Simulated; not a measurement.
# Single-point calculation of Rb

- system: Rb (1 atom in the cell)
- method: DFT, PBEsol, all-electron datasets made for the crystal, no spin polarisation

Figures and captions count atoms from 1; the log counts them from 0 in places.

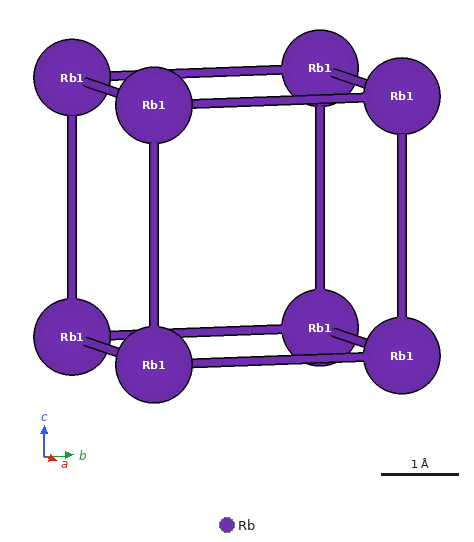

Fig. 1: The structure (ball-and-stick view of the cell of the calculation, seen slightly off an axis; atoms are numbered from 1 in the order of the input). An atom can appear more than once, as a periodic image.

The input:
```yaml
crystal:
  lattice:
    - [3.4327599667, 0.0, 0.0]
    - [0.0, 3.4327599667, 0.0]
    - [0.0, 0.0, 3.4327599667]
  atoms:
    - { symbol: Rb, position: [0.0, 0.0, 0.0] }
kpoints:
  mp_grid: { grid: [9, 9, 9], shift: [0.5, 0.5, 0.5] }
scf:
  occupations: { method: fermi_dirac, width: 0.1 }
hamiltonian:
  xc: pbesol
  pseudopotentials: { kind: all_electron, datasets: crystal }
output:
  forces: true
  stress: true
  eigenvalues: true
```

Command:
```bash
dft run input.yaml --threads 1 --pin off --max-ram 2048MiB --backend cpu --events-out ev --progress --plain --runs-dir out
```

Output:
```
hamiltonian.pseudopotentials.datasets: crystal makes datasets for this crystal and solves the spheres of its atoms anew in each pass: cutoff 220.0 eV, the density's 880.0 eV; recipe 63bf9b626485.33, for an error of 0.50 meV an atom under PBE, 0.5 meV for the cell; an energy difference from a run of another recipe may be off by several times the error for the cell, under r2SCAN by more, where some 0.1 meV an atom stays at smaller errors; Rb in spheres of 1.376 Å, 9 of its electrons in bands
Engine: dft, aarch64-unknown-linux-gnu
Pseudopotentials: kind: all_electron
Pseudopotential: Rb, paw, valence charge 9, recommended cutoff 220 eV (normal), crystal/all_electron/pbesol/scalar/gaussian/Rb, Koelling and Harmon's equation, gaussian nucleus
Functional definition: PBEsol
  exchange = pbesol_x
  correlation = pbesol_c
Crystal: 1 atoms, lattice volume = 40.451 Å³
Basis set: ecut = 220 eV, 305 PW (Γ), exchange–correlation on 36×36×36 points (8 copies of the dense FFT grid, shifted against one another)
Bands: 9, of which v1, the nominal top of the filled ones, is band 5 counted from 1 (4 counted from 0)
Symmetry: 48 space group operations
Space group: Pm-3m (ITA 221), of the structure as read, at distance tolerance 3.4e-5 Å
k-points: 35 of 729
Non-local potential: Rb, projectors of the file, l = 0: 2, l = 1: 2, l = 2: 2
PAW form: soft (Blöchl's): semilocal exchange-correlation on the pseudo side does not see the compensation charge
PAW one-centre angular grid: Rb, 110 points (default); XC on its mesh's 1897 points in the sphere
Initial density: superposition of atomic densities (neutral atoms: chi_scale 0, normalization atom)
Initial wavefunctions: pseudopotential atomic-orbital guess
Functional: x = pbesol(κ = 0.804, μ = 0.12345679012345678), c = pbesol(β = 0.046)
iter 1 solved again at ethr=1.42e-3 eV; its pass at ethr=1.00e-1 eV (dr2=1.28e-1 eV) is discarded
SCF iter   1: F=—  HF=-81071.551268 eV  |F-HF|=—  |Δ(HF+E_count)|=         —  Δρ=1.17e-2  dr2=1.28e-1  ethr=1.42e-3  ⟨swp⟩=2.8  Hψ=2008  notcnv=0
preconditioner: auto → none  [metal: Δε(μ)=0.083 eV  Ē_g=15.080 eV  σ=0.100 eV  W_gap=0.20  n_scr=6 (ndim 8)  ℏωp=15.4 eV  f_vac=0.000  D(μ)=1.56/eV (n_scr^D=18)  sad-step TF]
SCF iter   2: F=—  HF=-81071.519969 eV  |F-HF|=—  |Δ(HF+E_count)|=   3.13e-2  Δρ=7.33e-3  dr2=5.68e-2  ethr=1.42e-3  ⟨swp⟩=2.0  Hψ=607  notcnv=0
iter 3 solved again at ethr=1.48e-5 eV; its pass at ethr=6.31e-4 eV (dr2=1.33e-3 eV) is discarded
SCF iter   3: F=—  HF=-81071.502108 eV  |F-HF|=—  |Δ(HF+E_count)|=   1.79e-2  Δρ=2.03e-3  dr2=1.39e-3  ethr=1.48e-5  ⟨swp⟩=2.0  Hψ=1247  notcnv=0
SCF iter   4: F=—  HF=-81071.501999 eV  |F-HF|=—  |Δ(HF+E_count)|=   1.09e-4  Δρ=4.46e-4  dr2=7.77e-5  ethr=1.48e-5  ⟨swp⟩=2.0  Hψ=489  notcnv=0
SCF iter   5: F=—  HF=-81071.501967 eV  |F-HF|=—  |Δ(HF+E_count)|=   3.28e-5  Δρ=5.00e-5  dr2=9.02e-7  ethr=8.63e-7  ⟨swp⟩=2.0  Hψ=734  notcnv=0
SCF iter   6: F=-81071.501944 eV  HF=-81071.501944 eV  |F-HF|=2.24e-8  |Δ(HF+E_count)|=   2.21e-5  Δρ=7.94e-6  dr2=1.27e-8  ethr=1.00e-8  ⟨swp⟩=3.0  Hψ=662  notcnv=0
SCF 1 converged in 6 iterations: F = -81071.501944 eV  dr2 = 1.27e-8
  Residual-converged pass: ⟨swp⟩=3.4  Hψ=552  notcnv=0  max |occ|·‖R‖ = 3.6e-6 eV (tolerance 3.7e-6 eV)  dr2=1.28e-8  dr2_onsite=8.94e-9  max |Δocc| = 2.7e-9
  greatest PAW one-centre occupation: 0.972 electrons in one spin orbital (limit 2), on the Rb atom at site 0 (counted from 0), in its partial waves of l = 0
SCF converged after 6 iterations
Free energy (F): -81071.501944 eV
Harris-Foulkes:  -81071.501944 eV  (|F-HF|=2.24e-8)
Internal energy: -81071.452315 eV  (E = F + TS)
E sigma→0 (E₀):  -81071.477130 eV
Entropy (-TS):   -0.049629 eV (-49.629 meV/atom)
Past the cutoff: the bands carry plane waves up to 1.75 times it, of which those up to 1.5 times it add -0.000252 eV an atom, each by itself; the spheres take 0.000104 eV an atom off the energy for waves past 1.75 times it
By the cutoff:   a pressure is off by up to 0.004 GPa (1.2 times the spheres' own share and the shells' term, over an atom's volume, and 0.004 GPa: a bound that held against runs at twice the plane waves)
Past the cutoffs: a stress includes 0.0005 GPa for waves and charges beyond them, in addition to the slope of what the spheres take
In the spheres:  the bands' charges fall short by 2.4e-6 e at most (sound up to 1e-3)
Fermi energy:    8.187079 eV
--- Per-component energies (eV) ---
  E_band       = -63.959142
  E_kinetic    = 153.752240
  E_local      = -336.437267  (includes V_loc(G=0)·N_el)
  E_nonlocal   = 14.880732
  E_hartree    = 147.176908
  E_xc         = -85.851561
  E_vxc        = -111.532313  (∫ρ·V_xc dr)
  E_paw        = -81358.361792  (= ΣΔE_a)
  E_vpaw       = -954.386213  (= ΣTr[D̂ρ^β])
  E_ewald      = -482.023552
  E_smearing   = -0.049629  (= −TS)
  E_closure    = 875.411977  (closes the sum)
  Σ components = -81071.501944   (vs F -81071.501944, Δ=0.00e0)
  The terms above E_closure are by the made datasets' own strengths, without shells solved beside the bands.
--- Forces (eV/Å), atoms counted from 1 ---
  atom   1  Rb     0.00000000    -0.00000000    -0.00000000
  max |Σ_I F_I| component: 2.05e-33 eV/Å
--- Stress (GPa, compression-positive) ---
        6.918246       0.000000       0.000000
        0.000000       6.918246       0.000000
        0.000000       0.000000       6.918246
  P = ⅓ Tr σ = 6.9182 GPa (69.182 kbar)
--- Band table (eV; the first three rows and the last of 35) ---
  k-point 0: bands = ["-20.9967", "-4.5031", "-4.4855", "-4.4855", "5.6169", "10.2470", "10.2470"]
  k-point 1: bands = ["-20.9652", "-4.8382", "-4.4642", "-4.4544", "6.1094", "10.4320", "10.6466"]
  k-point 2: bands = ["-20.9162", "-5.3185", "-4.4152", "-4.4061", "6.9137", "10.7578", "10.8343"]
  k-point 34: bands = ["-20.5917", "-5.3756", "-5.3756", "-5.3756", "9.3230", "9.3230", "9.3230"]
```

Key numbers:

- outcome: converged
- space group (tolerance 0.01 Å): Pm-3m (221)
- electrons in bands (core shells apart): 9
- free energy: −81071.5019 eV
- Fermi energy: 8.187 eV
- pressure: 6.92 GPa
- largest force (length of the vector): under 0.001 eV/Å
- hardware: 1 thread of Arm Neoverse V2, 112 GiB of memory available, shared host
- wall time: 1.5 s
- peak memory: 0.27 GiB

Notes:

Settings chosen away from the usual ones: kpoints.mp_grid.shift = [0.5, 0.5, 0.5]. The cell is under a pressure of 6.9 GPa at this level, so it is not at its equilibrium volume.
